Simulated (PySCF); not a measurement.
# CH3BF2: electronic excitations at several levels of theory

Aim: compute the electronic excitations of CH3BF2 (`CB(F)F`) at several levels, and see how far they spread and what each costs.

Computed with PySCF 2.14.0, with density-fitted response routines of our own, on a single molecule in the gas phase. Atoms count from 0, in the outputs and in this text.

## 1. Starting geometry

7 atoms, charge 0, multiplicity 1; geometry from: GFN2-xTB. The atoms were then displaced at random by about 0.01 Å, so the start is not that level's minimum.

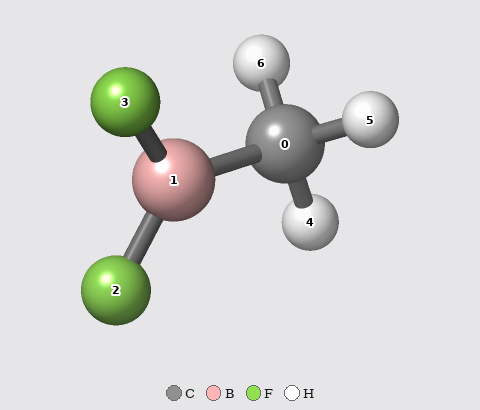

As it starts; carbon grey, boron pink, fluorine green, hydrogen white, atoms numbered; sticks join atoms by distance.

## 2. Geometry optimisation at PBE0-D3(BJ)/def2-SVP

What the job is given:

```
{"job": {"xc": "PBE0", "basis": "def2-SVP", "d3": "d3bj", "grid": 1, "shake": 0.01, "kind": "geom"}, "charge": 0, "multiplicity": 1}
C     -0.688600    -0.014590     0.044880
B      0.852790     0.001540    -0.058830
F      1.567280     1.100190    -0.125050
F      1.605160    -1.100210    -0.090450
H     -1.117370     1.010590     0.052850
H     -1.047340    -0.508950     0.930920
H     -1.137970    -0.517670    -0.804250
```

Command:

```bash
OMP_NUM_THREADS=1 python probes_run.py task.json out
```

This one command runs all jobs of the session in turn.

Output:

```text
step   0  E = -264.10735274  max force = 0.024824
step   1  E = -264.10684446  max force = 0.014342
step   2  E = -264.10860080  max force = 0.005004
step   3  E = -264.10902327  max force = 0.006502
step   4  E = -264.10928754  max force = 0.001808
step   5  E = -264.10932353  max force = 0.000667
step   6  E = -264.10931077  max force = 0.003244
step   7  E = -264.10936636  max force = 0.001828
step   8  E = -264.10936164  max force = 0.000548
step   9  E = -264.10936782  max force = 0.000338
optimisation converged
```

Run time: 13 s. Hardware: 1 thread of Arm Neoverse V1, shared host; peak memory 0.31 GiB.

Step by step: (the energy doesn't fall at every step)

```csv
step,energy from step 0 (eV),largest force component (eV/Å)
0,0.0000,1.2765
1,0.0138,0.7375
2,-0.0340,0.2573
3,-0.0455,0.3343
4,-0.0526,0.0930
5,-0.0536,0.0343
6,-0.0533,0.1668
7,-0.0548,0.0940
8,-0.0547,0.0282
9,-0.0548,0.0174
```

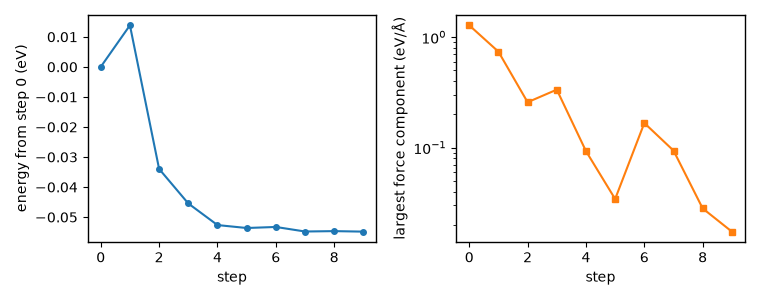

Energy and force, step by step.

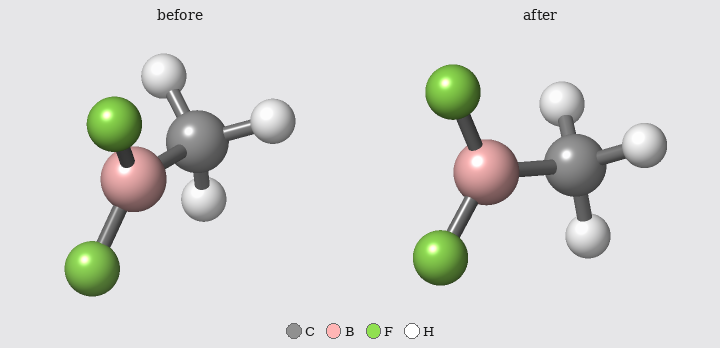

The geometry before (left) and after (right).

Distances of close pairs at the start and the end, largest changes first:

```csv
bond,before (Å),after (Å),change (Å)
C0–H5,1.076,1.103,+0.027
C0–H6,1.084,1.101,+0.017
C0–H4,1.111,1.098,-0.014
C0–B1,1.545,1.557,+0.012
B1–F3,1.335,1.323,-0.012
B1–F2,1.312,1.321,+0.009
```

The final coordinates are the input of the step that follows.

```csv
at the end point,value
point group (found at 0.08 Å tolerance),C1
"rotational constants (GHz, main isotopes)","9.940, 8.306, 4.656"
dipole moment (D),1.62
```

## 3. Excited states and response: wB97X-D/def2-SVPD

What the job is given:

```
{"job": {"kind": "uv", "xc": "wB97X-D", "basis": "def2-SVPD", "ip": true}, "charge": 0, "multiplicity": 1}
C     -0.635643     0.110229     0.261759
B      0.788394    -0.109670    -0.329065
F      1.696850     0.848617    -0.375636
F      1.166008    -1.284678    -0.805279
H     -0.839323     1.162048     0.501023
H     -0.740397    -0.485042     1.184033
H     -1.403429    -0.261686    -0.434230
```

Method: TDDFT wB97X-D/def2-SVPD, vertical, gas phase, core orbitals frozen in the response.

Output:

```text
coarse grid: 6208 points
cycle   1  E = -264.2203220749  dE =  3.228e-01  |g| = 6.064e-01  |ddm| = 3.123e+00
cycle   2  E = -264.2251421283  dE = -4.820e-03  |g| = 6.535e-01  |ddm| = 9.776e-01
cycle   3  E = -264.2891199922  dE = -6.398e-02  |g| = 3.946e-02  |ddm| = 4.070e-01
cycle   4  E = -264.2894540675  dE = -3.341e-04  |g| = 1.503e-02  |ddm| = 6.688e-02
cycle   5  E = -264.2895153576  dE = -6.129e-05  |g| = 3.128e-03  |ddm| = 2.364e-02
cycle   6  E = -264.2895179960  dE = -2.638e-06  |g| = 4.718e-04  |ddm| = 5.851e-03
final grid: 61744 points
cycle   7  E = -264.3204145513  dE = -6.812e-05  |g| = 4.960e-03  |ddm| = 1.110e-01
cycle   8  E = -264.3204161149  dE = -1.564e-06  |g| = 4.974e-03  |ddm| = 1.951e-02
cycle   9  E = -264.3204201263  dE = -4.011e-06  |g| = 4.264e-04  |ddm| = 3.347e-03
cycle  10  E = -264.3204201725  dE = -4.620e-08  |g| = 2.226e-04  |ddm| = 1.838e-03
cycle  11  E = -264.3204201847  dE = -1.217e-08  |g| = 3.084e-05  |ddm| = 4.669e-04
cycle  12  E = -264.3204201850  dE = -3.067e-10  |g| = 8.352e-06  |ddm| = 6.989e-05
converged SCF energy = -264.3204201850

Static polarisability (au): isotropic 27.472, principal 24.395 27.989 30.032

Singlet excitations
state   eV       nm        f      main configurations
  1   8.9275    138.9   0.02233   H->L+1 0.96
  2   9.7556    127.1   0.08766   H->L 0.95
  3  10.0123    123.8   0.00199   H-1->L+1 0.87, H-3->L+1 0.10
  4  10.7061    115.8   0.04499   H-1->L 0.84
  5  10.8035    114.8   0.00502   H-3->L+1 0.76, H-1->L+1 0.10
  6  10.8380    114.4   0.15881   H-2->L+1 0.87
  7  10.9145    113.6   0.11329   H-2->L 0.76
  8  11.4390    108.4   0.00435   H->L+2 0.88
  9  11.4931    107.9   0.02410   H-3->L 0.52, H-4->L+1 0.25, H-1->L+2 0.13
 10  11.7273    105.7   0.12174   H-4->L+1 0.52, H-3->L 0.20, H->L+4 0.10

Triplet excitations (Tamm-Dancoff, eV): 8.1060 9.5379 9.8006 9.9710
Vertical ionisation energy (delta-SCF) = 13.0915 eV
```

Wall time 20 s (1 thread of Arm Neoverse V1, shared host); peak memory 0.48 GiB.

The orbitals next to the gap, with their largest atomic shares:

```csv
orbital,eV,atoms
HOMO−3,-14.27,"F3 36 %, F2 36 %, C0 12 %"
HOMO−2,-13.52,"C0 47 %, H5 21 %, H6 16 %"
HOMO−1,-13.29,"C0 38 %, H4 19 %, F3 15 %"
HOMO,-12.30,"C0 38 %, B1 21 %, F2 15 %"
LUMO,1.86,"B1 64 %, C0 12 %, H5 6 %"
LUMO+1,2.25,"B1 41 %, C0 17 %, F2 16 %"
LUMO+2,3.30,"C0 28 %, F2 12 %, H4 12 %"
```

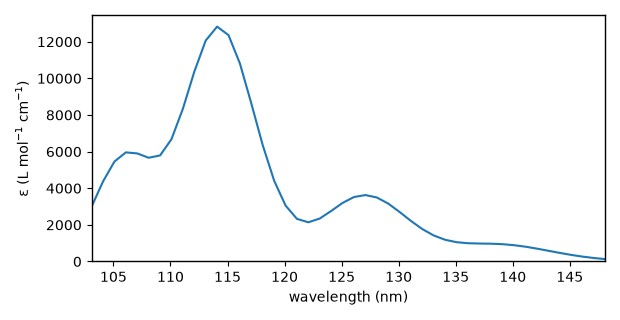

Absorption spectrum: each of the 10 states is a Gaussian band of 0.4 eV half-width at 1/e. Beyond the last state computed it falls off for lack of states.

Ground-state properties from the same run:

```csv
property,computed
dipole moment (D),1.71
polarisability (Å³),4.07
HOMO–LUMO gap (eV),14.17
−ε(HOMO) (eV),12.30
```

## 4. Ultraviolet spectrum: LC-wPBE/def2-SVPD

The job, as its differences from that of step 3:

```diff
@@ -1,2 +1,2 @@
-{"job": {"kind": "uv", "xc": "wB97X-D", "basis": "def2-SVPD", "ip": true}, "charge": 0, "multiplicity": 1}
+{"job": {"kind": "uv", "xc": "LC-wPBE", "basis": "def2-SVPD", "ip": true}, "charge": 0, "multiplicity": 1}
 C     -0.635643     0.110229     0.261759
```

Level: TDDFT LC-wPBE/def2-SVPD, vertical, gas phase, core orbitals frozen in the response.

Output:

```text
coarse grid: 6208 points
cycle   1  E = -264.1314772653  dE =  3.612e-01  |g| = 6.091e-01  |ddm| = 2.995e+00
cycle   2  E = -264.1474912385  dE = -1.601e-02  |g| = 6.176e-01  |ddm| = 9.833e-01
cycle   3  E = -264.2038371621  dE = -5.635e-02  |g| = 4.021e-02  |ddm| = 3.829e-01
cycle   4  E = -264.2042432730  dE = -4.061e-04  |g| = 1.354e-02  |ddm| = 7.336e-02
cycle   5  E = -264.2042986721  dE = -5.540e-05  |g| = 3.222e-03  |ddm| = 2.403e-02
cycle   6  E = -264.2043042384  dE = -5.566e-06  |g| = 6.714e-04  |ddm| = 5.867e-03
final grid: 61744 points
cycle   7  E = -264.2473965467  dE = -3.209e-05  |g| = 8.048e-03  |ddm| = 3.439e-02
cycle   8  E = -264.2473959181  dE =  6.287e-07  |g| = 8.324e-03  |ddm| = 9.989e-03
cycle   9  E = -264.2474070463  dE = -1.113e-05  |g| = 2.727e-04  |ddm| = 4.652e-03
cycle  10  E = -264.2474070689  dE = -2.252e-08  |g| = 1.306e-04  |ddm| = 4.354e-04
cycle  11  E = -264.2474070657  dE =  3.164e-09  |g| = 1.162e-05  |ddm| = 1.817e-04
cycle  12  E = -264.2474070658  dE = -7.526e-11  |g| = 3.496e-06  |ddm| = 3.045e-05
converged SCF energy = -264.2474070658

Static polarisability (au): isotropic 27.203, principal 24.111 27.860 29.637

Singlet excitations
state   eV       nm        f      main configurations
  1   8.9576    138.4   0.02120   H->L+1 0.96
  2  10.0668    123.2   0.09077   H->L 0.91
  3  10.0868    122.9   0.00162   H-1->L+1 0.79, H-3->L+1 0.17
  4  10.9788    112.9   0.02318   H-1->L 0.57, H-3->L+1 0.25
  5  11.0302    112.4   0.01708   H-3->L+1 0.52, H-1->L 0.23, H-1->L+1 0.14
  6  11.1201    111.5   0.17082   H-2->L+1 0.89
  7  11.2405    110.3   0.11828   H-2->L 0.76, H-2->L+2 0.14
  8  11.5827    107.0   0.00435   H-4->L+1 0.47, H-3->L 0.31, H-1->L+2 0.13
  9  11.8045    105.0   0.06296   H->L+2 0.57, H-4->L+1 0.13, H-3->L 0.09
 10  11.8356    104.8   0.13676   H->L+2 0.27, H-4->L+1 0.25, H-3->L 0.24

Triplet excitations (Tamm-Dancoff, eV): 8.0063 9.7304 9.8340 10.0974
Vertical ionisation energy (delta-SCF) = 13.2495 eV
```

Wall time 26 s (1 thread of Arm Neoverse V1, shared host); peak memory 0.47 GiB.

This run: HOMO -13.22 eV, LUMO 1.85 eV; lowest singlet 8.96 eV.

## 5. Excited states and response: PBE0/6-31G*

The job, as its differences from that of step 4:

```diff
@@ -1,2 +1,2 @@
-{"job": {"kind": "uv", "xc": "LC-wPBE", "basis": "def2-SVPD", "ip": true}, "charge": 0, "multiplicity": 1}
+{"job": {"kind": "uv", "xc": "PBE0", "basis": "6-31G*"}, "charge": 0, "multiplicity": 1}
 C     -0.635643     0.110229     0.261759
```

With the program's defaults for keys left out, this is: TDDFT PBE0/6-31G*, vertical, gas phase, core orbitals frozen in the response.

Output:

```text
coarse grid: 6208 points
cycle   1  E = -264.2276088519  dE =  2.939e-01  |g| = 6.582e-01  |ddm| = 2.360e+00
cycle   2  E = -264.1856831663  dE =  4.193e-02  |g| = 8.552e-01  |ddm| = 9.196e-01
cycle   3  E = -264.3026429980  dE = -1.170e-01  |g| = 5.792e-02  |ddm| = 5.155e-01
cycle   4  E = -264.3033839290  dE = -7.409e-04  |g| = 1.353e-02  |ddm| = 5.135e-02
cycle   5  E = -264.3034288294  dE = -4.490e-05  |g| = 1.618e-03  |ddm| = 1.179e-02
cycle   6  E = -264.3034295327  dE = -7.032e-07  |g| = 3.772e-04  |ddm| = 1.927e-03
final grid: 61744 points
cycle   7  E = -264.2972946324  dE = -2.110e-05  |g| = 4.452e-03  |ddm| = 1.429e-02
cycle   8  E = -264.2972939141  dE =  7.182e-07  |g| = 4.828e-03  |ddm| = 7.129e-03
cycle   9  E = -264.2972997899  dE = -5.876e-06  |g| = 3.490e-04  |ddm| = 3.698e-03
cycle  10  E = -264.2972998067  dE = -1.682e-08  |g| = 1.083e-04  |ddm| = 2.661e-04
cycle  11  E = -264.2972998085  dE = -1.789e-09  |g| = 1.456e-05  |ddm| = 6.650e-05
cycle  12  E = -264.2972998086  dE = -5.343e-11  |g| = 2.228e-06  |ddm| = 1.415e-05
converged SCF energy = -264.2972998086

Static polarisability (au): isotropic 21.512, principal 18.784 22.578 23.173

Singlet excitations
state   eV       nm        f      main configurations
  1   8.8850    139.5   0.02296   H->L 0.98
  2   9.7939    126.6   0.00207   H-1->L 0.89, H-3->L 0.10
  3  10.7223    115.6   0.00676   H-3->L 0.89, H-1->L 0.10
  4  10.9270    113.5   0.11733   H-2->L 0.94
  5  11.3906    108.8   0.11073   H->L+1 0.69, H-4->L 0.25
  6  11.4749    108.0   0.10226   H-4->L 0.65, H->L+1 0.27
  7  12.1871    101.7   0.00418   H-5->L 0.96
  8  12.4535     99.6   0.06305   H-1->L+1 0.97
  9  12.6077     98.3   0.04042   H->L+2 0.87
 10  12.7740     97.1   0.14755   H-2->L+1 0.92

Triplet excitations (Tamm-Dancoff, eV): 7.9979 9.5397 9.8842 9.9332
```

Run time: 3.2 s. Hardware: 1 thread of Arm Neoverse V1, shared host; peak memory 0.34 GiB.

This run: HOMO -9.91 eV, LUMO 0.86 eV; lowest singlet 8.88 eV.

## 6. Ultraviolet spectrum: PBE0/def2-SVP

The job, as its differences from that of step 5:

```diff
@@ -1,2 +1,2 @@
-{"job": {"kind": "uv", "xc": "PBE0", "basis": "6-31G*"}, "charge": 0, "multiplicity": 1}
+{"job": {"kind": "uv", "xc": "PBE0", "basis": "def2-SVP"}, "charge": 0, "multiplicity": 1}
 C     -0.635643     0.110229     0.261759
```

Level: TDDFT PBE0/def2-SVP, vertical, gas phase, core orbitals frozen in the response.

Output:

```text
coarse grid: 6208 points
cycle   1  E = -264.0046603654  dE =  2.723e-01  |g| = 6.284e-01  |ddm| = 2.633e+00
cycle   2  E = -263.9627566093  dE =  4.190e-02  |g| = 8.300e-01  |ddm| = 9.801e-01
cycle   3  E = -264.0744993659  dE = -1.117e-01  |g| = 5.456e-02  |ddm| = 5.481e-01
cycle   4  E = -264.0751450888  dE = -6.457e-04  |g| = 1.421e-02  |ddm| = 5.194e-02
cycle   5  E = -264.0751951234  dE = -5.003e-05  |g| = 1.276e-03  |ddm| = 1.284e-02
cycle   6  E = -264.0751954857  dE = -3.624e-07  |g| = 3.265e-04  |ddm| = 1.363e-03
final grid: 61744 points
cycle   7  E = -264.1067733546  dE = -3.202e-05  |g| = 4.420e-03  |ddm| = 1.469e-02
cycle   8  E = -264.1067729337  dE =  4.208e-07  |g| = 4.593e-03  |ddm| = 7.339e-03
cycle   9  E = -264.1067782442  dE = -5.310e-06  |g| = 1.746e-04  |ddm| = 3.858e-03
cycle  10  E = -264.1067782469  dE = -2.737e-09  |g| = 1.372e-04  |ddm| = 2.142e-04
cycle  11  E = -264.1067782498  dE = -2.883e-09  |g| = 2.138e-05  |ddm| = 8.923e-05
cycle  12  E = -264.1067782499  dE = -9.766e-11  |g| = 3.412e-06  |ddm| = 2.075e-05
converged SCF energy = -264.1067782499

Static polarisability (au): isotropic 21.754, principal 18.939 22.666 23.657

Singlet excitations
state   eV       nm        f      main configurations
  1   8.8402    140.3   0.02610   H->L 0.98
  2   9.7580    127.1   0.00268   H-1->L 0.89, H-3->L 0.10
  3  10.3861    119.4   0.07282   H->L+1 0.98
  4  10.5945    117.0   0.00496   H-3->L 0.89, H-1->L 0.10
  5  10.7538    115.3   0.19485   H-2->L 0.96
  6  11.3601    109.1   0.03857   H-1->L+1 0.93
  7  11.4609    108.2   0.04667   H-4->L 0.82
  8  11.6283    106.6   0.13236   H-2->L+1 0.98
  9  12.1215    102.3   0.00760   H->L+2 0.75, H-3->L+1 0.18
 10  12.1730    101.9   0.02053   H-5->L 0.91

Triplet excitations (Tamm-Dancoff, eV): 7.9473 9.5045 9.7164 9.9293
```

Run time: 3.5 s. Hardware: 1 thread of Arm Neoverse V1, shared host; peak memory 0.36 GiB.

This run: HOMO -10.14 eV, LUMO 0.55 eV; lowest singlet 8.84 eV.

## 7. Excited states and response: PBE0/def2-TZVP

The job, as its differences from that of step 6:

```diff
@@ -1,2 +1,2 @@
-{"job": {"kind": "uv", "xc": "PBE0", "basis": "def2-SVP"}, "charge": 0, "multiplicity": 1}
+{"job": {"kind": "uv", "xc": "PBE0", "basis": "def2-TZVP"}, "charge": 0, "multiplicity": 1}
 C     -0.635643     0.110229     0.261759
```

Level: TDDFT PBE0/def2-TZVP, vertical, gas phase, core orbitals frozen in the response.

Output:

```text
coarse grid: 6208 points
cycle   1  E = -264.3509938182  dE =  2.994e-01  |g| = 6.536e-01  |ddm| = 1.903e+00
cycle   2  E = -264.3014459950  dE =  4.955e-02  |g| = 9.067e-01  |ddm| = 6.983e-01
cycle   3  E = -264.4208674399  dE = -1.194e-01  |g| = 6.114e-02  |ddm| = 3.843e-01
cycle   4  E = -264.4216085623  dE = -7.411e-04  |g| = 2.084e-02  |ddm| = 4.272e-02
cycle   5  E = -264.4217035973  dE = -9.504e-05  |g| = 1.381e-03  |ddm| = 1.187e-02
cycle   6  E = -264.4217039691  dE = -3.718e-07  |g| = 2.725e-04  |ddm| = 1.070e-03
final grid: 61744 points
cycle   7  E = -264.4212804885  dE = -1.043e-04  |g| = 5.644e-03  |ddm| = 3.925e-02
cycle   8  E = -264.4212794101  dE =  1.078e-06  |g| = 6.079e-03  |ddm| = 5.815e-03
cycle   9  E = -264.4212862920  dE = -6.882e-06  |g| = 4.361e-04  |ddm| = 3.046e-03
cycle  10  E = -264.4212863035  dE = -1.148e-08  |g| = 3.000e-04  |ddm| = 3.101e-04
cycle  11  E = -264.4212863200  dE = -1.651e-08  |g| = 1.756e-05  |ddm| = 1.394e-04
cycle  12  E = -264.4212863201  dE = -6.423e-11  |g| = 4.614e-06  |ddm| = 1.600e-05
converged SCF energy = -264.4212863201

Static polarisability (au): isotropic 26.068, principal 22.797 26.930 28.476

Singlet excitations
state   eV       nm        f      main configurations
  1   8.7798    141.2   0.02215   H->L 0.97
  2   9.5977    129.2   0.08711   H->L+1 0.99
  3   9.7571    127.1   0.00219   H-1->L 0.90, H-3->L 0.08
  4  10.5311    117.7   0.00431   H-3->L 0.78, H-1->L+1 0.10
  5  10.5860    117.1   0.05673   H-1->L+1 0.61, H-2->L 0.25, H-3->L 0.10
  6  10.6473    116.4   0.13095   H-2->L 0.69, H-1->L+1 0.28
  7  10.8554    114.2   0.11012   H-2->L+1 0.97
  8  11.3075    109.6   0.00058   H-4->L 0.67, H-3->L+1 0.21
  9  11.4937    107.9   0.01747   H->L+2 0.69, H->L+3 0.15, H-3->L+1 0.09
 10  11.5256    107.6   0.03052   H->L+3 0.69, H-3->L+1 0.19

Triplet excitations (Tamm-Dancoff, eV): 7.8759 9.2465 9.5117 9.6718
```

Run time: 8.9 s. Hardware: 1 thread of Arm Neoverse V1, shared host; peak memory 0.53 GiB.

This run: HOMO -10.24 eV, LUMO 0.38 eV; lowest singlet 8.78 eV.

## 8. Ultraviolet spectrum: PBE0/aug-cc-pVDZ

The job, as its differences from that of step 7:

```diff
@@ -1,2 +1,2 @@
-{"job": {"kind": "uv", "xc": "PBE0", "basis": "def2-TZVP"}, "charge": 0, "multiplicity": 1}
+{"job": {"kind": "uv", "xc": "PBE0", "basis": "aug-cc-pVDZ"}, "charge": 0, "multiplicity": 1}
 C     -0.635643     0.110229     0.261759
```

With the program's defaults for keys left out, this is: TDDFT PBE0/aug-cc-pVDZ, vertical, gas phase, core orbitals frozen in the response.

Output:

```text
coarse grid: 6208 points
cycle   1  E = -264.2689926464  dE =  3.154e-01  |g| = 5.883e-01  |ddm| = 5.667e+00
cycle   2  E = -264.2290423737  dE =  3.995e-02  |g| = 7.938e-01  |ddm| = 1.772e+00
cycle   3  E = -264.3312848207  dE = -1.022e-01  |g| = 5.902e-02  |ddm| = 9.255e-01
cycle   4  E = -264.3320147828  dE = -7.300e-04  |g| = 1.432e-02  |ddm| = 1.177e-01
cycle   5  E = -264.3320647627  dE = -4.998e-05  |g| = 1.576e-03  |ddm| = 2.647e-02
cycle   6  E = -264.3320652562  dE = -4.936e-07  |g| = 1.318e-04  |ddm| = 2.441e-03
final grid: 61744 points
cycle   7  E = -264.3324755847  dE = -3.310e-05  |g| = 4.615e-03  |ddm| = 7.928e-02
cycle   8  E = -264.3324750663  dE =  5.185e-07  |g| = 4.814e-03  |ddm| = 1.711e-02
cycle   9  E = -264.3324808790  dE = -5.813e-06  |g| = 1.684e-04  |ddm| = 8.497e-03
cycle  10  E = -264.3324808824  dE = -3.448e-09  |g| = 1.302e-04  |ddm| = 4.386e-04
cycle  11  E = -264.3324808850  dE = -2.627e-09  |g| = 2.398e-05  |ddm| = 1.626e-04
cycle  12  E = -264.3324808852  dE = -1.246e-10  |g| = 2.749e-06  |ddm| = 4.532e-05
converged SCF energy = -264.3324808852

Static polarisability (au): isotropic 27.863, principal 24.461 28.393 30.733

Singlet excitations
state   eV       nm        f      main configurations
  1   8.6988    142.5   0.02066   H->L+1 0.94
  2   8.9700    138.2   0.07389   H->L 0.97
  3   9.6657    128.3   0.00135   H-1->L+1 0.88
  4   9.9387    124.7   0.03703   H-1->L 0.95
  5  10.0403    123.5   0.01152   H->L+2 0.95
  6  10.1001    122.8   0.00897   H->L+3 0.97
  7  10.1469    122.2   0.00552   H->L+4 0.96
  8  10.1561    122.1   0.07022   H-2->L 0.94
  9  10.4474    118.7   0.00710   H-3->L+1 0.87
 10  10.4715    118.4   0.13403   H-2->L+1 0.91

Triplet excitations (Tamm-Dancoff, eV): 7.8062 8.7512 9.4271 9.5343
```

Wall time 7.1 s (1 thread of Arm Neoverse V1, shared host); peak memory 0.5 GiB.

In short: HOMO -10.27 eV, LUMO -0.15 eV; lowest singlet 8.70 eV.

## 9. Ultraviolet spectrum: PBE0/aug-cc-pVTZ

The job, as its differences from that of step 8:

```diff
@@ -1,2 +1,2 @@
-{"job": {"kind": "uv", "xc": "PBE0", "basis": "aug-cc-pVDZ"}, "charge": 0, "multiplicity": 1}
+{"job": {"kind": "uv", "xc": "PBE0", "basis": "aug-cc-pVTZ"}, "charge": 0, "multiplicity": 1}
 C     -0.635643     0.110229     0.261759
```

With the program's defaults for keys left out, this is: TDDFT PBE0/aug-cc-pVTZ, vertical, gas phase, core orbitals frozen in the response.

Output:

```text
coarse grid: 6208 points
cycle   1  E = -264.3453820848  dE =  2.996e-01  |g| = 6.496e-01  |ddm| = 5.128e+00
cycle   2  E = -264.2962562209  dE =  4.913e-02  |g| = 9.076e-01  |ddm| = 1.736e+00
cycle   3  E = -264.4142741737  dE = -1.180e-01  |g| = 6.128e-02  |ddm| = 9.152e-01
cycle   4  E = -264.4150168411  dE = -7.427e-04  |g| = 2.114e-02  |ddm| = 1.237e-01
cycle   5  E = -264.4151124199  dE = -9.558e-05  |g| = 1.450e-03  |ddm| = 3.384e-02
cycle   6  E = -264.4151127877  dE = -3.678e-07  |g| = 2.510e-04  |ddm| = 2.031e-03
final grid: 61744 points
cycle   7  E = -264.4123400303  dE = -1.149e-04  |g| = 5.211e-03  |ddm| = 2.406e-01
cycle   8  E = -264.4123393359  dE =  6.945e-07  |g| = 5.338e-03  |ddm| = 1.767e-02
cycle   9  E = -264.4123455450  dE = -6.209e-06  |g| = 2.113e-04  |ddm| = 8.581e-03
cycle  10  E = -264.4123455502  dE = -5.139e-09  |g| = 1.458e-04  |ddm| = 4.553e-04
cycle  11  E = -264.4123455534  dE = -3.261e-09  |g| = 2.191e-05  |ddm| = 1.655e-04
cycle  12  E = -264.4123455535  dE = -7.776e-11  |g| = 4.931e-06  |ddm| = 3.333e-05
converged SCF energy = -264.4123455535

Static polarisability (au): isotropic 28.095, principal 24.826 28.603 30.855

Singlet excitations
state   eV       nm        f      main configurations
  1   8.7396    141.9   0.02188   H->L+1 0.93
  2   8.9486    138.6   0.07161   H->L 0.96
  3   9.7187    127.6   0.00117   H-1->L+1 0.87
  4   9.9350    124.8   0.03451   H-1->L 0.94
  5   9.9764    124.3   0.00730   H->L+2 0.96
  6  10.0395    123.5   0.00897   H->L+3 0.97
  7  10.0782    123.0   0.00333   H->L+4 0.95
  8  10.1608    122.0   0.07363   H-2->L 0.96
  9  10.4969    118.1   0.00669   H-3->L+1 0.86
 10  10.5297    117.7   0.12373   H-2->L+1 0.88

Triplet excitations (Tamm-Dancoff, eV): 7.8472 8.7352 9.4808 9.5801
```

Run time: 20 s. Hardware: 1 thread of Arm Neoverse V1, shared host; peak memory 0.79 GiB.

This run: HOMO -10.26 eV, LUMO -0.19 eV; lowest singlet 8.74 eV.

[end of part 1 of 2]
